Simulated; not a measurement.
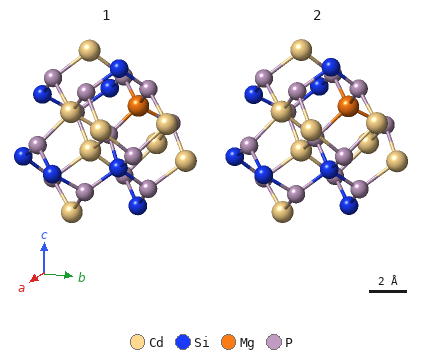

Two geometries of a defect cell of composition Cd$_{16}$Si$_{15}$MgP$_{32}$, drawn at one scale. One is the start of a relaxation, the other its converged end. The picture is a ball-and-stick view of the atoms within 5.0 Å of the atom that moves most (axes of the cell of the calculation, reduced to other axes (origin shifted)), seen slightly off an axis. Lengths and directions refer to the drawn axes.

These are results of an electronic-structure code, DFT, PBEsol, PAW, plane waves, not measurements. Settings: plane-wave cutoff 420 eV; k-point mesh 1 × 1 × 1; mesh shifted by (0.25, 0.25, 0.25); collinear spin; atoms relaxed in a fixed cell; force threshold 0.03 eV/Å; at most 80 steps.

### Which of the two is the end point?

Structure 2 is the relaxed one. The largest move is that of a P atom, 0.32 Å along [3 −2 −2]. Largest moves by element: P 0.32 Å, Si 0.14 Å, Cd 0.14 Å, Mg 0.10 Å. The lattice vectors keep their values. Near-neighbour distances that change, for instance: Mg–P 2.259 → 2.527 Å, Mg–P 2.234 → 2.464 Å, Mg–P 2.232 → 2.421 Å, Mg–P 2.269 → 2.440 Å. Among the angles between lasting bonds that change: Cd–P–Mg 113.2° → 103.5°, P–Cd–P 104.7° → 95.7°, Cd–P–Si 111.1° → 119.7°. Over 4 geometry steps the energy falls by 1.432 eV per cell of the calculation. The largest force component goes from 1.9 to 0.029 eV/Å. The program noted that the starting moments weren't kept. Cost: 42 s on 1 × NVIDIA H100 80GB HBM3 with 4 threads of AMD EPYC 7R13 Processor, peak memory 1.6 GiB.
